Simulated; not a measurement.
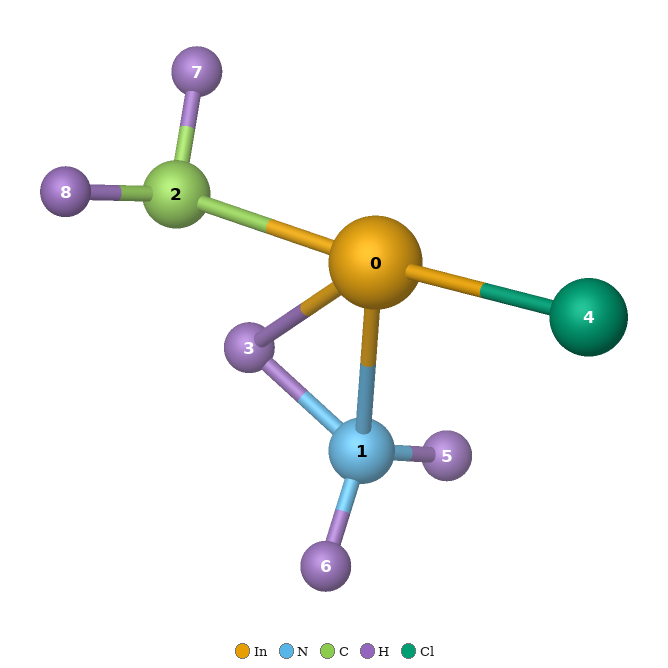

The structure as it stands in the input. Atoms are numbered from 0, in the order of the input.

Input file:

```yaml
crystal:
  periodic: [false, false, false]
  atoms:
    - {symbol: In, position_ang: [-0.923646, 0.335215, 0.774578]}
    - {symbol: N, position_ang: [1.284794, 0.094823, 0.327696]}
    - {symbol: C, position_ang: [-0.806560, -0.451907, -1.188427]}
    - {symbol: H, position_ang: [0.614837, -0.287090, -0.675969]}
    - {symbol: Cl, position_ang: [-1.258933, 1.195118, 2.904018]}
    - {symbol: H, position_ang: [1.884548, 0.900123, 0.183218]}
    - {symbol: H, position_ang: [1.842028, -0.616510, 0.788764]}
    - {symbol: H, position_ang: [-1.295652, 0.238470, -1.885786]}
    - {symbol: H, position_ang: [-1.341516, -1.408143, -1.228191]}
basis:
  gaussian: {orbitals: STO-3G}
hamiltonian: {xc: pbe0, dispersion: d4}
md: {n_steps: 80, timestep: 1.0, temperature: 300, ensemble: nvt_langevin, seed: 55, friction: 0.002, initial_velocities: maxwell_boltzmann}
```

Command:

```sh
dft run in.yaml --threads 4 --pin off --events-out ev --progress --plain --max-ram 9574MiB
```

Output (its end):

```
mean field -169643.23073986 eV, -6234.2737413779 hartree, gradient 1.3e-5 eV, S^2 0.000000; 1 other end points of the search recorded, 0 dependent functions left out
the calculation of the forces begins
reference -169643.23075864 eV, -6234.2737420683 hartree; 42, 42 occupied and 9, 9 virtual orbitals, 711 factors
md step    80: t =    80.00 fs  T =  1857.5 K  F+E_penalty+E_count = -169643.38015427 eV  E_kin = 2.160861 eV  (23 SCF iters, 5 dispersion substeps)
Total energy: -169643.38017306 eV, -6234.2792329469 hartree
Atom 0 at    -0.618907     0.249458     0.577259 Å, force     0.639640     0.948204     3.322673 eV/Å
Atom 1 at     1.261731     0.388672     1.386688 Å, force    -0.387478    -0.447808    -0.136487 eV/Å
Atom 2 at    -2.079132    -0.015793    -0.695842 Å, force     4.649247    -0.624907    -2.548383 eV/Å
Atom 3 at    -1.686819    -0.703102    -1.509567 Å, force    -0.758849     0.740940     0.918701 eV/Å
Atom 4 at    -1.645218     0.963588     2.739424 Å, force     0.304985    -0.267747    -1.339455 eV/Å
Atom 5 at     1.638212    -0.373279     2.048154 Å, force    -0.850475     0.584281    -1.270183 eV/Å
Atom 6 at     1.376328     1.246512     2.001604 Å, force    -0.644594    -0.453478    -0.447077 eV/Å
Atom 7 at    -2.490440     0.794046    -1.250120 Å, force    -0.005912     1.510830    -0.412519 eV/Å
Atom 8 at    -2.902661    -0.479698    -0.322387 Å, force    -2.946563    -1.990316     1.912731 eV/Å
Dipole moment:     0.272002    -0.324633    -0.812291 e Å
```

The calculation finished and met its thresholds.

The calculation behind this (9 atoms in its input) needed 72 s of wall time on 4 threads of Arm Neoverse V2. The host was shared, and the program was a development build.
